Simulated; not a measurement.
# Run report: Se, geometry relaxation

The run: geometry relaxation of Se (1 atom in the cell). Method and program: DFT, PBE, all-electron LAPW, scalar-relativistic, no spin polarisation.

It belongs to a series of runs on one base structure; here: bcc relaxed under pressure, LAPW. Figures and captions count atoms from 1; the log counts them from 0 in places.

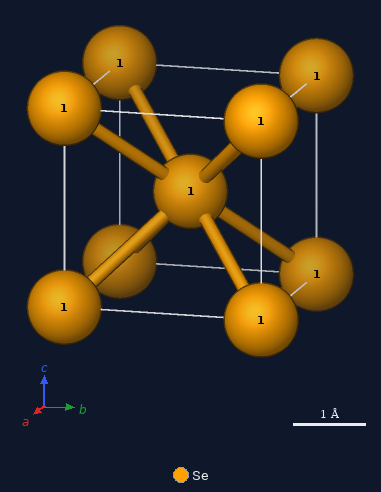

*The input geometry (ball-and-stick view of the cell 2 times as large as that of the calculation, set on its symmetry axes, seen slightly off an axis; atoms are numbered from 1 in the order of the input).*

Input
```yaml
crystal:
  lattice:
    - [-1.4374094329, 1.4374094329, 1.4374094329]
    - [1.4374094329, -1.4374094329, 1.4374094329]
    - [1.4374094329, 1.4374094329, -1.4374094329]
  atoms:
    - { symbol: Se, position: [0.0, 0.0, 0.0] }
kpoints:
  mp_grid: { grid: [18, 18, 18] }
scf:
  occupations: { method: fermi_dirac, width: 0.08 }
hamiltonian:
  xc: pbe
  pseudopotentials: { kind: all_electron, lapw: { basis_error: 0.0005 } }
output:
  forces: true
  stress: true
  eigenvalues: true
relax:
  f_tol: 0.005
  max_steps: 12
  cell: { p_target: 130.0, stress_tol: 0.065 }
```

Hardware: 1 thread of Arm Neoverse V1, 24 GiB of memory available, shared host.

Run as:
```bash
dft run input.yaml --threads 1 --pin off --max-ram 3584MiB --backend cpu --events-out ev --progress --plain --runs-dir out
```

Log
```
The last accepted step is kept in [file] (removed where the run ends without a failure and the disk answers)
LAPW: plane waves up to 9.408 Å⁻¹, error target 5.0e-4 eV per atom; small_component_spin mean_spin; Se in spheres of 1.207 Å, 24 of its electrons in bands, Dirac shells [] (how accurate: hamiltonian.pseudopotentials.lapw.basis_error, Limitations)
Engine: dft, aarch64-unknown-linux-gnu
Pseudopotentials: kind: all_electron
Pseudopotential: Se, LAPW, valence charge 24, lapw/all_electron/scalar/gaussian/Se, Koelling and Harmon's equation, gaussian nucleus
Functional definition: PBE
  parameter kappa = 0.804
  parameter beta = 0.06672455060314922
  exchange = pbe_x(kappa = kappa, mu = beta*pi^2/3)
  correlation = pbe_c(beta = beta)
Crystal: 1 atoms, lattice volume = 11.880 Å³
Basis set: ecut = 337.2186858229457 eV, 177 PW (Γ), exchange–correlation at level 2
Bands: 16, of which v1, the nominal top of the filled ones, is band 12 counted from 1 (11 counted from 0)
Symmetry: 48 space group operations
Space group: Im-3m (ITA 229), of the structure as read, at distance tolerance 2.3e-5 Å
k-points: 195 of 5832
Non-local potential: Se, projectors of the file, none
Initial density: superposition of atomic densities (chi_scale 0.1, normalization cell)
Initial wavefunctions: plane waves of lowest kinetic energy (no species holds an atomic orbital)
Functional: x = pbe(κ = 0.804, μ = 0.2195149727645171), c = pbe(β = 0.06672455060314922)
iter 1 solved again at ethr=8.08e-5 eV; its pass at ethr=1.00e-1 eV (dr2=1.94e-2 eV) is discarded
SCF iter   1: F=—  HF=-66122.972631 eV  |F-HF|=—  |Δ(HF+E_count)|=         —  Δρ=1.79e-2  dr2=1.94e-2  ethr=8.08e-5  ⟨swp⟩=3.2  Hψ=21243  notcnv=0
preconditioner: auto → none  [metal: Δε(μ)=0.008 eV  Ē_g=19.424 eV  σ=0.080 eV  W_gap=0.03  n_scr=0 (ndim 8)  ℏωp=26.4 eV  f_vac=0.000  D(μ)=0.50/eV (n_scr^D=0)]
SCF iter   2: F=—  HF=-66122.973777 eV  |F-HF|=—  |Δ(HF+E_count)|=   1.15e-3  Δρ=9.02e-3  dr2=4.91e-3  ethr=8.07e-5  ⟨swp⟩=2.0  Hψ=8797  notcnv=0
iter 3 solved again at ethr=1.50e-9 eV; its pass at ethr=2.05e-5 eV (dr2=3.61e-7 eV) is discarded
SCF iter   3: F=—  HF=-66122.974282 eV  |F-HF|=—  |Δ(HF+E_count)|=   5.05e-4  Δρ=7.41e-5  dr2=3.66e-7  ethr=1.50e-9  ⟨swp⟩=3.1  Hψ=16015  notcnv=0
SCF iter   4: F=—  HF=-66122.974281 eV  |F-HF|=—  |Δ(HF+E_count)|=   1.19e-6  Δρ=1.63e-5  dr2=8.41e-9  ethr=1.50e-9  ⟨swp⟩=2.0  Hψ=8797  notcnv=0
SCF iter   5: F=-66122.974281 eV  HF=-66122.974281 eV  |F-HF|=2.09e-8  |Δ(HF+E_count)|=   1.33e-7  Δρ=6.73e-6  dr2=1.44e-9  ethr=3.51e-11  ⟨swp⟩=3.0  Hψ=9386  notcnv=0
SCF 1 converged in 5 iterations: F = -66122.974281 eV  dr2 = 1.44e-9
relax step   1: F+E_penalty+E_count = -66122.97428095 eV  Δ(F+E_penalty+E_count) = +0.000e0 eV  max|allowed force component| = 0.000e0 eV/Å  Δτ_max = 0.0000 Å  P = +129.995 GPa  Ω = 11.880 Å³  (5 SCF iters, accepted)
Initial density: handed on by an earlier stage of this run
Initial wavefunctions: those handed on with the density
iter 1 solved again at ethr=6.01e-12 eV; its pass at ethr=1.00e-1 eV (dr2=1.44e-9 eV) is discarded
SCF iter   1: F=—  HF=-66122.974281 eV  |F-HF|=—  |Δ(HF+E_count)|=         —  Δρ=6.73e-6  dr2=1.44e-9  ethr=6.01e-12  ⟨swp⟩=5.6  Hψ=16788  notcnv=0  reapply=7
preconditioner: auto → none  [metal: Δε(μ)=0.012 eV  Ē_g=19.425 eV  σ=0.080 eV  W_gap=0.04  n_scr=0 (ndim 8)  ℏωp=26.4 eV  f_vac=0.000  D(μ)=0.50/eV (n_scr^D=0)]
SCF iter   2: F=-66122.974281 eV  HF=-66122.974281 eV  |F-HF|=2.66e-9  |Δ(HF+E_count)|=   8.12e-9  Δρ=3.91e-6  dr2=6.63e-10  ethr=6.00e-12  ⟨swp⟩=3.0  Hψ=9344  notcnv=0
SCF 2 converged in 2 iterations: F = -66122.974281 eV  dr2 = 6.63e-10
relax step   2: F+E_penalty+E_count = -66122.97428096 eV  Δ(F+E_penalty+E_count) = -1.573e-8 eV  max|allowed force component| = 0.000e0 eV/Å  Δτ_max = 0.0000 Å  P = +129.994 GPa  Ω = 11.880 Å³  stress off target by 5.72e-3 GPa  SCF on the basis re-selected at this cell (its energy is not comparable with the rows above)  (2 SCF iters)
```

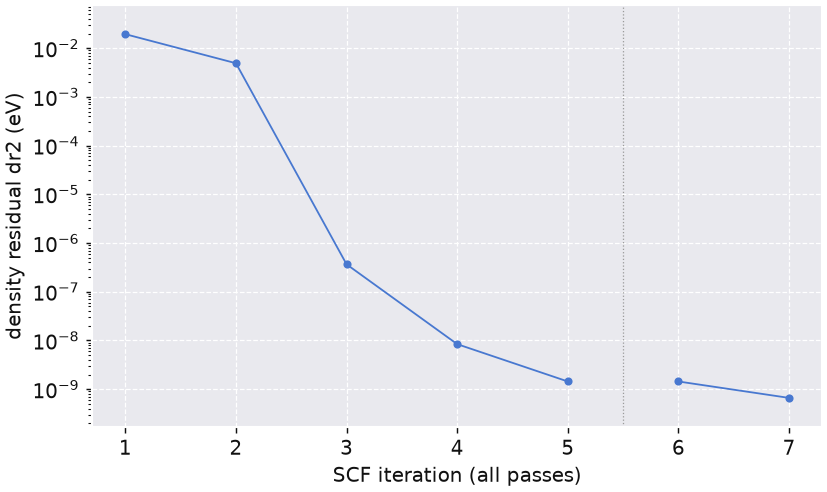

*Convergence of the self-consistent field: density residual dr2 against the SCF iteration. The dotted lines part the SCF passes of the relaxation: geometry steps, rejected trials and re-solves on a re-selected basis.*

The passes take 5 and 2 iterations.

```
basis re-selected at this cell: Δ(F+E_penalty+E_count) = -1.573e-8 eV, ΔP = -0.000 GPa vs the last step (what re-selecting the basis moved, after the strain that the cell walked since its last selection, with what the two solves' SCF thresholds leave and, on support functions, any second-order correction that the steps lacked; it is no measure of the basis error at this ecutwfc). This SCF's stress stands 5.72e-3 GPa from its target on what of the cell is left free (relax.cell.stress_tol is 6.50e-2 GPa) and its largest allowed force component is 0.00e0 eV/Å (relax.f_tol is 5.00e-3 eV/Å): within both
SCF converged after 2 iterations
Free energy (F): -66122.974281 eV
Harris-Foulkes:  -66122.974281 eV  (|F-HF|=2.66e-9)
Internal energy: -66122.964061 eV  (E = F + TS)
E sigma→0 (E₀):  -66122.969171 eV
Entropy (-TS):   -0.010220 eV (-10.220 meV/atom)
Fermi energy:    24.787612 eV
--- Per-component energies (eV) ---
  E_band       = -1272.052450
  E_kinetic    = 67718.238524
  E_xc         = -2401.332873
  E_electrostatic = -131439.869713  (all electrons and nuclei)
  E_smearing   = -0.010220  (= −TS)
  E_closure    = 0.000000  (closes the sum)
  E_atoms      = -66122.172007  (free atoms, spherical and without spin; not in F)
  Σ components = -66122.974281   (vs F -66122.974281, Δ=0.00e0)
  Basis errors (estimates in eV, not in F): energy 1.4e-4 per atom: plane waves 1.4e-4 (7.3e-5 summed), levels above the bands 1.5e-80, relativity 2.5e-8, radial functions 3.2e-6, core shells 7.1e-14; eigenvalues (radial functions only) 1.7e-5; not estimated: angular momenta, meshes, grids; target (lapw.basis_error) 5.0e-4; muffin-tin radii Se 1.207 Å
--- Forces (eV/Å), atoms counted from 1 ---
  atom   1  Se     0.00000000     0.00000000    -0.00000000
  max |Σ_I F_I| component: 5.24e-32 eV/Å
--- Stress (GPa, compression-positive) ---
      129.994277       0.000000       0.000000
        0.000000     129.994277       0.000000
        0.000000       0.000000     129.994277
  P = ⅓ Tr σ = 129.9943 GPa (1299.943 kbar)
--- Band table (eV; the first three rows and the last of 195) ---
  k-point 0: bands = ["-185.1242", "-124.5977", "-124.5977", "-124.5977", "-24.8918", "-24.8918", "-24.8918", "-24.8206", "-24.8206", "1.9645", "31.6505", "31.6505", "31.6505", "38.8486", "38.8486", "38.8486"]
  k-point 1: bands = ["-185.1241", "-124.5978", "-124.5978", "-124.5977", "-24.8925", "-24.8905", "-24.8882", "-24.8214", "-24.8208", "2.0751", "30.8055", "31.2083", "31.5510", "38.2267", "38.5684", "39.4902"]
  k-point 2: bands = ["-185.1241", "-124.5982", "-124.5979", "-124.5977", "-24.8944", "-24.8871", "-24.8777", "-24.8236", "-24.8212", "2.4066", "28.7363", "30.2003", "31.2626", "37.0424", "37.4647", "41.0508"]
  k-point 194: bands = ["-185.1234", "-124.6008", "-124.6008", "-124.6008", "-24.8991", "-24.8991", "-24.7814", "-24.7814", "-24.7814", "16.5019", "18.8295", "18.8295", "18.8295", "25.6194", "25.6194", "54.9005"]
--- Relaxed structure (1 steps of the walk, 1 accepted, 1 SCFs on fresh bases) ---
  F+E_penalty+E_count = -66122.97428096 eV   max|allowed force component| = 0.000e0 eV/Å   (the final SCF, on the basis selected at the relaxed cell)
  cell:  # Å, volume = 11.8796 Å³
    - [-1.4374094329, 1.4374094329, 1.4374094329]
    - [1.4374094329, -1.4374094329, 1.4374094329]
    - [1.4374094329, 1.4374094329, -1.4374094329]
  atoms:
    - { symbol: Se, position: [0.0, 0.0, 0.0] }
```

Trajectory as extended XYZ (Å, eV, eV/Å), 2 frames, from step=1 to step=2
```
1
Lattice="-1.4374 1.4374 1.4374 1.4374 -1.4374 1.4374 1.4374 1.4374 -1.4374" Properties=species:S:1:pos:R:3:forces:R:3 step=1 energy=-66122.97428 pressure_GPa=129.99
Se    0.0000    0.0000    0.0000    0.0000   0.0000   0.0000
1
Lattice="-1.4374 1.4374 1.4374 1.4374 -1.4374 1.4374 1.4374 1.4374 -1.4374" Properties=species:S:1:pos:R:3:forces:R:3 step=2 energy=-66122.97428 pressure_GPa=129.99
Se    0.0000    0.0000    0.0000    0.0000   0.0000   0.0000
```

Results in brief

```json
{"quantity": "outcome", "value": "converged"}
{"quantity": "space group (tolerance 0.01 Å)", "value": "Im-3m (229)"}
{"quantity": "electrons in bands (core shells apart)", "value": "24"}
{"quantity": "free energy", "value": "−66122.9743 eV"}
{"quantity": "Fermi energy", "value": "24.788 eV"}
{"quantity": "pressure", "value": "129.99 GPa"}
{"quantity": "final volume", "value": "11.88 Å³"}
{"quantity": "largest force (length of the vector) at the end", "value": "under 0.001 eV/Å"}
{"quantity": "final cell", "value": "a = 2.490 Å, b = 2.490 Å, c = 2.490 Å, α = 109.47°, β = 109.47°, γ = 109.47°"}
{"quantity": "wall time", "value": "20 s"}
{"quantity": "peak memory", "value": "0.36 GiB"}
```

Remarks

The cell was relaxed to the target pressure of the input; what is minimised is then the enthalpy E + pV.
